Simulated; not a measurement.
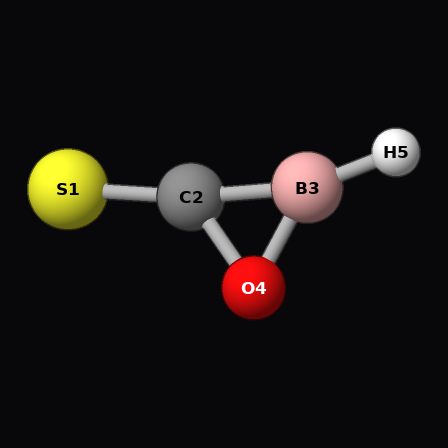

The questions are on Mulliken charges. Computed geometry: PBE0-D4/def2-TZVP optimisation. No frequency run is at hand to confirm it as a minimum. Method: RKS PBE0-D4/def2-TZVP.

### Which atom carries the highest charge (most positive or least negative)?

C2 (0.21 e).

### And the lowest?

S1 (−0.15 e).

Give the Mulliken charges atom by atom.

```json
{"atom": "S1", "value (e)": "−0.15"}
{"atom": "C2", "value (e)": "0.21"}
{"atom": "B3", "value (e)": "0.00"}
{"atom": "O4", "value (e)": "−0.14"}
{"atom": "H5", "value (e)": "0.08"}
```

Mulliken values depend strongly on the basis set and can even reverse the polarity of a bond.

Timing: the PBE0-D4/def2-TZVP run behind this (5 atoms in its input) took 20 s of wall time on 2 threads of Arm Neoverse V1. The host was shared, and the program was a development build.
